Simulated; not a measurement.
A series of calculations on C$_{2}$H$_{9}$ClOSi

### Relaxation

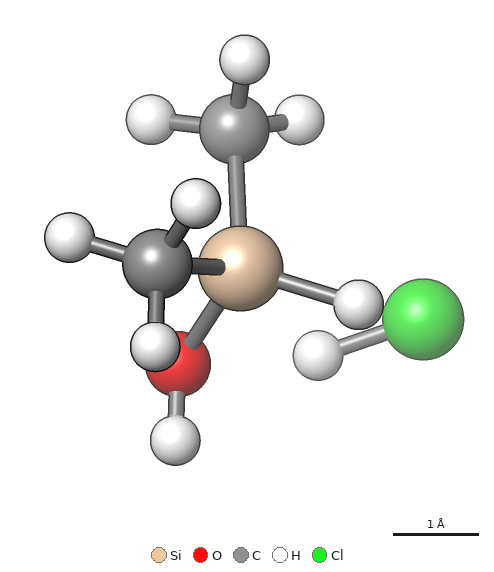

C$_{2}$H$_{9}$ClOSi, before the relaxation. The picture is a ball-and-stick view, seen from a free direction.

The run was meant to prepare an end point of a later path (reaction) calculation, from a guessed geometry; whether the relaxed structure still is that end point isn't judged here.

The calculation used an electronic-structure code, RKS r2SCAN-D4/6-31G*.

The input:
```yaml
crystal:
  periodic: [false, false, false]
  atoms:
    - { symbol: Si, position_ang: [-0.267965, 0.125786, 0.163829] }
    - { symbol: O, position_ang: [1.083368, 0.401294, 1.216894] }
    - { symbol: C, position_ang: [-1.361187, -1.217092, 0.887379] }
    - { symbol: C, position_ang: [0.486286, -0.422205, -1.452005] }
    - { symbol: H, position_ang: [-1.073842, 1.37352, 0.031855] }
    - { symbol: H, position_ang: [1.848621, 2.205413, 0.092765] }
    - { symbol: Cl, position_ang: [1.330292, 3.020036, -0.794196] }
    - { symbol: H, position_ang: [0.817049, 0.68492, 2.103752] }
    - { symbol: H, position_ang: [-2.219937, -1.406706, 0.229561] }
    - { symbol: H, position_ang: [-0.813614, -2.16087, 1.004418] }
    - { symbol: H, position_ang: [-1.761378, -0.940693, 1.871478] }
    - { symbol: H, position_ang: [-0.265777, -0.938764, -2.060762] }
    - { symbol: H, position_ang: [0.895477, 0.403868, -2.042739] }
    - { symbol: H, position_ang: [1.302509, -1.128406, -1.252029] }
basis:
  gaussian: { orbitals: "6-31G*" }
hamiltonian:
  xc: r2scan
  dispersion: d4
relax:
  f_tol: 0.03
  max_steps: 50
```

Launched with:
```bash
dft run input.yaml --threads 2 --pin off --max-ram 3072MiB --backend cpu --events-out ev --progress --plain --runs-dir out
```

Question: Where does the relaxation end?

Answer: After 14 accepted moves (15 points after the start) the energy has fallen by 0.264 eV. Largest force component: 0.75 eV/Å at the start, 0.016 eV/Å at the end. The line search rejected the trial step at point 6 of the run, counted from 0. The largest move after the best rigid fit is that of Cl7, 1.45 Å. By element the largest moves are Cl 1.45 Å, H 0.72 Å, O 0.63 Å, Si 0.27 Å, C 0.24 Å. Among the contacts that change: Si1–O2 1.735 → 1.700 Å, H6–Cl7 1.311 → 1.326 Å, Si1–C3 1.877 → 1.872 Å. Bond angles that change, for instance: Si1–O2–H8 112.8° → 116.4°.

Final geometry:

```xyz
14

Si   -0.5250    0.1410    0.0894
O     0.7075    0.8617    1.0120
C    -1.2014   -1.3578    0.9837
C     0.2959   -0.2994   -1.5230
H    -1.6205    1.1380   -0.1092
H     1.8478    1.8541    0.2215
Cl    2.6813    2.6439   -0.4414
H     0.4410    1.2475    1.8595
H    -1.9818   -1.8426    0.3820
H    -0.4096   -2.0964    1.1616
H    -1.6489   -1.1035    1.9526
H    -0.4221   -0.7490   -2.2207
H     0.7297    0.5846   -2.0057
H     1.1060   -1.0222   -1.3620
```

After the run, drawn alike:

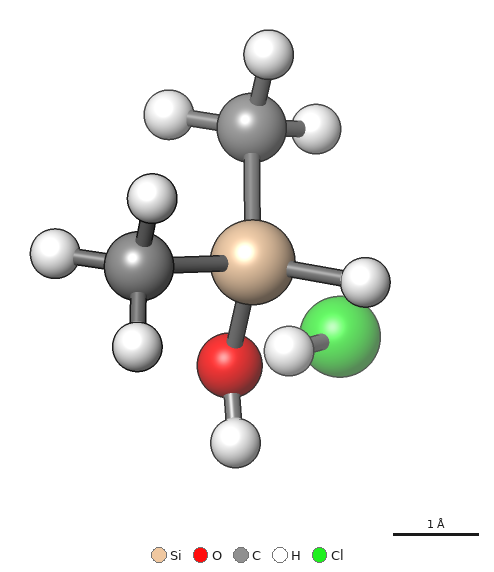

Limits of the set-up: the start holds two separate molecules, 2.3 Å apart at their closest, whose relative position is a soft coordinate.

### Relaxation

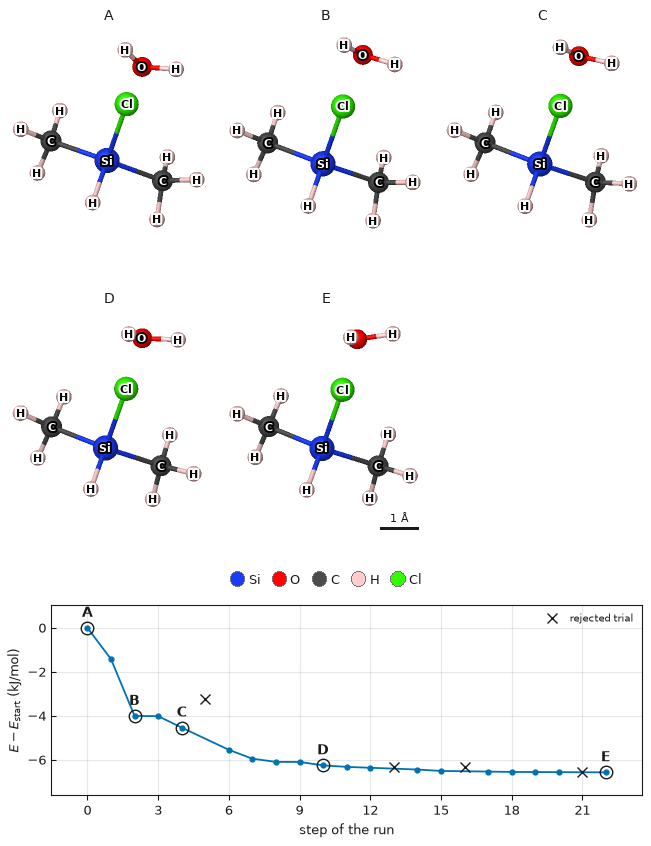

Frames of a relaxation of C2H9ClOSi, marked on the history of the run. A ball-and-stick model, seen face on.

The run was meant to prepare an end point of a later path (reaction) calculation, from a guessed geometry; whether the relaxed structure still is that end point isn't judged here.

Method: RKS r2SCAN-D4/6-31G*. Settings: no spin polarisation; force threshold 0.03 eV/Å; at most 50 steps.

What happens along the run?

Answer. The atom that moves furthest after the best rigid fit is an H atom (0.72 Å). Largest moves by element: H 0.72 Å, O 0.32 Å, Si 0.17 Å, C 0.12 Å, Cl 0.08 Å. Some distances before and after: Cl–Si 2.123 → 2.107 Å, C–Si 1.872 → 1.867 Å. Among the angles between lasting bonds that change: C–Si–Cl 111.3° → 108.0°, C–Si–H 108.1° → 111.4°, C–Si–C 115.9° → 112.9°. Over 18 accepted moves (22 points after the start) the energy falls by 6.57 kJ/mol. Largest force component: 0.21 eV/Å at the start, 0.015 eV/Å at the end. The line search rejected the trial steps at points 5, 13, 16, 21 of the run, counted from 0. The forces were under the threshold at step 15 (counted from 0), but the run went on from there. From step 0 to 2: the O atom moves most (0.36 Å), energy −4.00 kJ/mol. From step 2 to 4: an H atom moves most (0.07 Å), energy −0.53 kJ/mol. From step 4 to 10: an H atom moves most (0.29 Å), energy −1.72 kJ/mol. From step 10 to 22: an H atom moves most (0.27 Å), energy −0.32 kJ/mol.

| step | E − E(0), kJ/mol | largest force component, eV/Å | note |
| --- | --- | --- | --- |
| 0 | 0.00 | 0.2146 |  |
| 1 | -1.42 | 1.1026 |  |
| 2 | -4.00 | 0.2322 |  |
| 3 | -4.01 | 0.4262 |  |
| 4 | -4.53 | 0.6491 |  |
| 5 | -3.22 | 0.4954 | rejected |
| 6 | -5.54 | 0.2547 |  |
| 7 | -5.95 | 0.1391 |  |
| 8 | -6.09 | 0.0944 |  |
| 9 | -6.09 | 0.1561 |  |
| 10 | -6.25 | 0.1907 |  |
| 11 | -6.32 | 0.1508 |  |
| 12 | -6.36 | 0.1930 |  |
| 13 | -6.32 | 0.2715 | rejected |
| 14 | -6.44 | 0.0603 |  |
| 15 | -6.50 | 0.0127 |  |
| 16 | -6.32 | 0.3710 | rejected |
| 17 | -6.53 | 0.0911 |  |
| 18 | -6.55 | 0.0324 |  |
| 19 | -6.55 | 0.0137 |  |
| 20 | -6.56 | 0.0718 |  |
| 21 | -6.56 | 0.0509 | rejected |
| 22 | -6.57 | 0.0147 |  |

Limits of the set-up: the start holds two separate molecules, 2.5 Å apart at their closest, whose relative position is a soft coordinate.

### Path

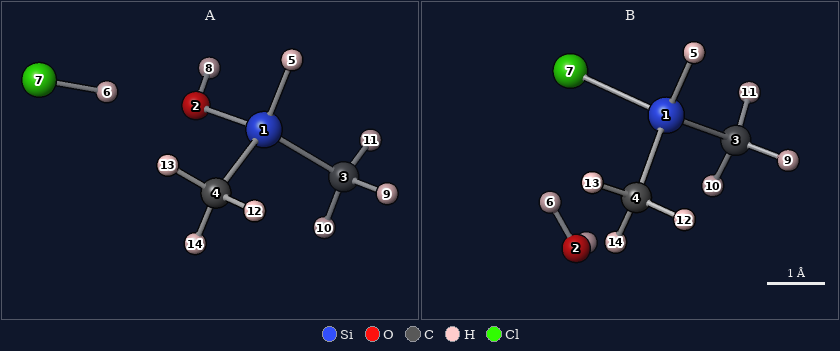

The two relaxed end points of a path for C$_{2}$H$_{9}$ClOSi. Style: ball-and-stick. Shown from a free direction.

All numbers below come from RKS r2SCAN-D4/6-31G* in the program.

Settings: 5 movable images; climbing image; force threshold 0.05 eV/Å; iteration limit 60.

Start:
```xyz
14

Si   -0.5275    0.1379    0.0787
O     0.6834    0.8808    1.0121
C    -1.2071   -1.3544    0.9814
C     0.3240   -0.3172   -1.5137
H    -1.6273    1.1233   -0.1517
H     1.8291    1.8718    0.2278
Cl    2.6675    2.6595   -0.4316
H     0.3996    1.2756    1.8498
H    -1.9734   -1.8533    0.3732
H    -0.4127   -2.0841    1.1825
H    -1.6730   -1.0908    1.9392
H    -0.3785   -0.7817   -2.2173
H     0.7589    0.5639   -2.0008
H     1.1370   -1.0311   -1.3294
```

End:
```xyz
14

Si   -0.9121    0.4531   -0.5064
O     2.1825    0.1158    1.1718
C    -1.2371   -0.6672    0.9509
C     0.3625   -0.2365   -1.6811
H    -2.1744    0.8062   -1.2127
H     1.8674    1.0016    0.9289
Cl   -0.1947    2.2913    0.2337
H     2.1199    0.1161    2.1382
H    -1.6722   -1.6169    0.6125
H    -0.2868   -0.8848    1.4522
H    -1.9262   -0.2134    1.6720
H    -0.0105   -1.1614   -2.1413
H     0.5993    0.4699   -2.4849
H     1.2824   -0.4737   -1.1337
```

**What barrier does the band find between them, and by what path?**

The energy climbs by 0.98 eV to image 3 and then falls by 1.01 eV, so the end point sits at −0.03 eV. Breaking: H6–Cl7 (1.33 → 2.02 at the top → 2.53 Å), Si1–O2 (1.70 → 1.98 at the top → 3.54 Å). Forming: O2–H6 (1.71 → 1.00 at the top → 0.97 Å), Si1–Cl7 (4.10 → 2.47 at the top → 2.11 Å). The band converged in 15 iterations, with a climbing image at the top.

Energies of the converged images:

| image | path (Å) | E (eV) |
| --- | --- | --- |
| 0 | 0.00 | 0.000 |
| 1 | 1.12 | 0.021 |
| 2 | 2.25 | 0.284 |
| 3 | 3.37 | 0.985 |
| 4 | 4.64 | 0.471 |
| 5 | 5.90 | 0.018 |
| 6 | 7.17 | -0.026 |

The geometry at the top of the path:

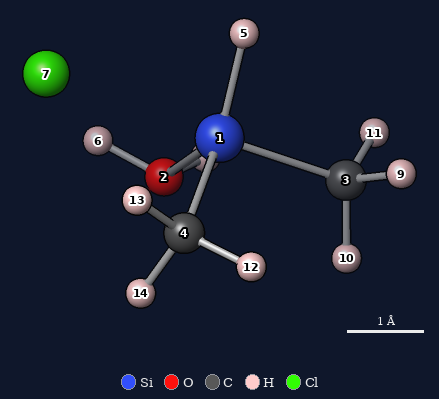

The run took 3.8 min on 2 threads of AMD EPYC 9R14 (Zen 4) (shared host), peak memory 0.2 GiB.
